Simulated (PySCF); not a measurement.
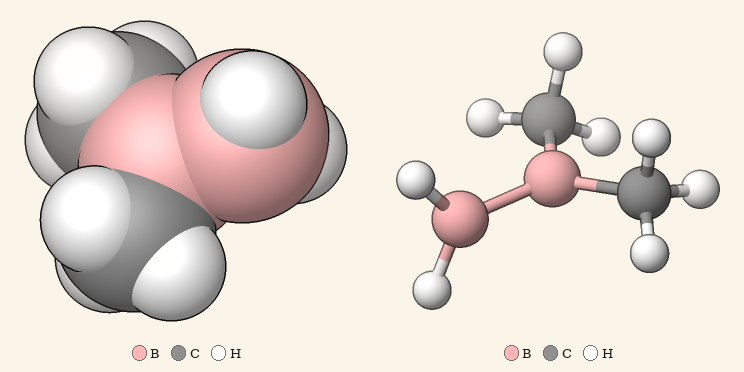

(Drawn from a calculation with PySCF.)

Two views of one molecule.

Describe the molecule.

Formula C2H8B2. Its SMILES string is `BB(C)C`. It has no ring. Among its groups: B–H bond. Coordination: 2 B trigonal planar; 2 C tetrahedral.

Time and hardware: the PBE0-D3(BJ)/def2-SVP geometry optimisation behind this (12 atoms in its input) took 15 s (wall time) on one thread of Arm Neoverse N1, with a peak memory of 0.4 GiB. The host was shared, so the time is rough.
